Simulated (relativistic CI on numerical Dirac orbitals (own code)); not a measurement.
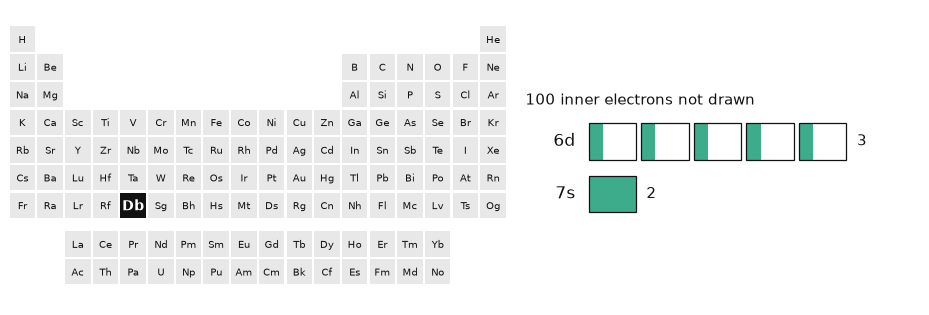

*Left, the place of dubnium in the periodic table; right, the outer shells of the leading configuration of the lowest level: a box for each of the 2l + 1 orbitals, shaded by the share of the shell that is filled, with the electron count at the right.*

# Relativistic CI calculation, with input and output: Db

Db. Computed at this level: Dirac-Coulomb-Breit CI, KLI orbitals optimised for each configuration, model QED (radiative potential, 1s self-energy scaled to tabulated hydrogen-like ionisation energies), valence Slater integrals scaled by 0.85, P86 correlation energy added to each configuration (relativistic CI on numerical Dirac orbitals, in-house).

**The input**
```
atom Db  Z=105  charge=0  electrons=105
nucleus A=268  rms_radius_fm=5.9599
hamiltonian dirac-coulomb  breit=on  qed=on  c_scale=1
orbitals kli  potential=per-configuration
slater_scale 0.85
correlation p86
mixing on
configurations
  [Rn] 5f14 6d3 7s2
  [Rn] 5f14 6d2 7s2 7p
  [Rn] 5f14 6d3 7s 7p
  [Rn] 5f14 6d4 7s
  [Rn] 5f14 6d5
  [Rn] 5f14 6d2 7s2 8s
  [Rn] 5f14 6d3 7s 7d
  [Rn] 5f14 6d2 7s2 8p
  [Rn] 5f14 6d2 7s2 9s
  [Rn] 5f14 6d2 7s2 7d
  [Rn] 5f14 6d2 6f 7s2
  [Rn] 5f14 6d2 7s2 9p
  [Rn] 5f14 6d2 7s2 8d
  [Rn] 5f14 6d 7s2 7p2
  [Rn] 5f14 7s2 7p3
  [Rn] 5f14 6d 7s 7p3
  [Rn] 5f14 7s2 7p2 8s
  [Rn] 5f14 6d 7s 7p2 7d
  [Rn] 5f14 7s2 7p2 8p
  [Rn] 5f14 6d3 7p2
  [Rn] 5f14 6d2 7p3
  [Rn] 5f14 6d2 7p2 8s
  [Rn] 5f14 6d2 7p2 8p
end
```

Hardware: 1 thread of Arm Neoverse N1, 90 GiB of memory available, shared host.

The run was one of a batch that the task file lists, launched with:
```bash
python <driver script> task.json out
```

The program writes its results to a structured record and prints no log; tables and figures of this report are taken from that record.

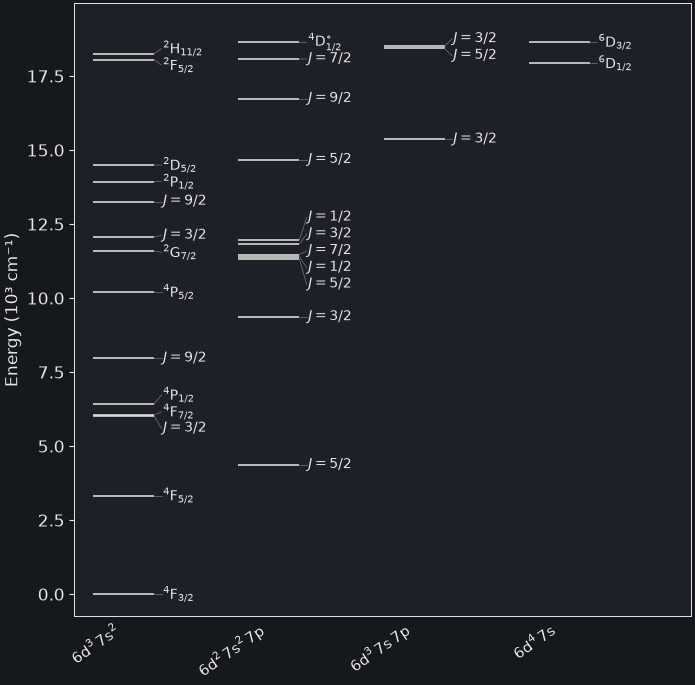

*Level diagram of Db I (neutral dubnium).*

The lowest level is 6d³ 7s² ⁴F₃/₂. The first excited level, 6d³ 7s² ⁴F₅/₂, lies at 3,330 cm⁻¹. The lowest level of opposite parity, 6d² 7s² 7p [(6d₃/₂)² 7p₁/₂] J = 5/2, is at 4,370 cm⁻¹. The levels are in intermediate coupling, nearer jj (mean leading weight 57 % in LS and 59 % in jj).

```
Configuration                        Level  E (cm⁻¹)
      6d³ 7s²                        ⁴F₃/₂         0
      6d³ 7s²                        ⁴F₅/₂     3,328
   6d² 7s² 7p     [(6d₃/₂)² 7p₁/₂] J = 5/2     4,365
      6d³ 7s²     [(6d₃/₂)² 6d₅/₂] J = 3/2     6,010
      6d³ 7s²                        ⁴F₇/₂     6,047
      6d³ 7s²                        ⁴P₁/₂     6,432
      6d³ 7s²     [(6d₃/₂)² 6d₅/₂] J = 9/2     7,961
   6d² 7s² 7p     [(6d₃/₂)² 7p₁/₂] J = 3/2     9,360
      6d³ 7s²                        ⁴P₅/₂    10,200
   6d² 7s² 7p  [6d₃/₂ 6d₅/₂ 7p₁/₂] J = 5/2    11,310
   6d² 7s² 7p         J = 1/2 (odd, mixed)    11,400
   6d² 7s² 7p  [6d₃/₂ 6d₅/₂ 7p₁/₂] J = 7/2    11,470
      6d³ 7s²                        ²G₇/₂    11,590
   6d² 7s² 7p  [6d₃/₂ 6d₅/₂ 7p₁/₂] J = 3/2    11,820
   6d² 7s² 7p         J = 1/2 (odd, mixed)    11,970
      6d³ 7s²     [6d₃/₂ (6d₅/₂)²] J = 3/2    12,070
      6d³ 7s²        J = 9/2 (even, mixed)    13,260
      6d³ 7s²                        ²P₁/₂    13,940
```

**Results in brief**

- outcome: converged
- lowest level: 6d³ 7s² ⁴F₃/₂
- first excited level: 6d³ 7s² ⁴F₅/₂, 3,328 cm⁻¹
- ionisation energy: 6.738 eV
- levels computed: 2843
- SCF iterations: 252
- wall time: 7.9 s

**Notes**

Caveats: near-neutral ion: configurations can be misplaced by up to about 10000 cm⁻¹, over 20000 where the f count changes; rates and lifetimes follow the computed energies and can be off by orders of magnitude; only a limited list of configurations is included, so lower levels can be missing.
